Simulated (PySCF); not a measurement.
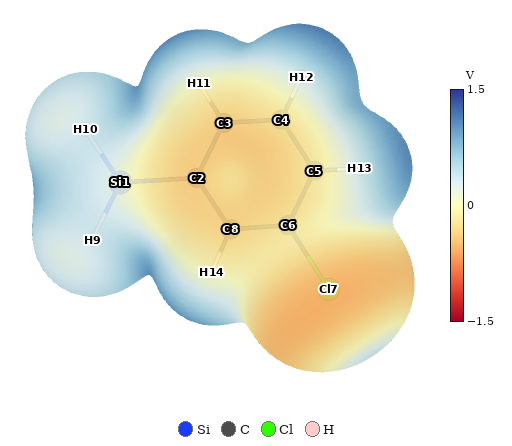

The picture shows: C6H6ClSi (SMILES [SiH2]c1cccc(Cl)c1) (doublet). The electrostatic potential painted on the density surface at 0.002 e/bohr³, seen at a tilt; the colour scale runs from red (negative) to blue (positive).

Geometry: GFN2-xTB.

Method: UKS B3LYP, pcH-1 on C Cl H Si, non-relativistic, mean-field spin-orbit, GIAO (PySCF 2.14.0, density-fitted response routines).

Input

```
{"job": {"kind": "epr", "basis": "pcH-1"}, "charge": 0, "multiplicity": 2}
Si     2.646437     0.137053    -0.102478
C      0.817283     0.013027    -0.029296
C      0.167026    -1.234596    -0.025147
C     -1.205961    -1.321438     0.005986
C     -1.990215    -0.174790     0.034114
C     -1.355784     1.060353     0.028800
Cl    -2.319492     2.503046     0.066456
C      0.016085     1.168640    -0.003646
H      3.289327     1.430331    -0.004952
H      3.448912    -1.065374    -0.015199
H      0.760989    -2.137127    -0.042485
H     -1.685989    -2.289226     0.009245
H     -3.065841    -0.235555     0.061500
H      0.476547     2.145182    -0.005065
```

Command:

```sh
OMP_NUM_THREADS=1 python probes_run.py task.json out
```

Which sites attract a positive test charge, and which a negative one?

Answer. A positive charge is drawn to the negative regions and a negative charge to the positive ones. The most negative region (about −0.6 V) lies over Cl7, the most positive (about +1.1 V) over the H and Si atoms. Cl7 shows a σ-hole: about +0.4 V at the tip opposite its bond, against about −0.4 V on its flanks.

The PySCF run behind this (14 atoms in its input) took 42 s of wall time on one thread of AMD EPYC 9R45, with a peak memory of 0.97 GiB. The host was shared with other jobs.
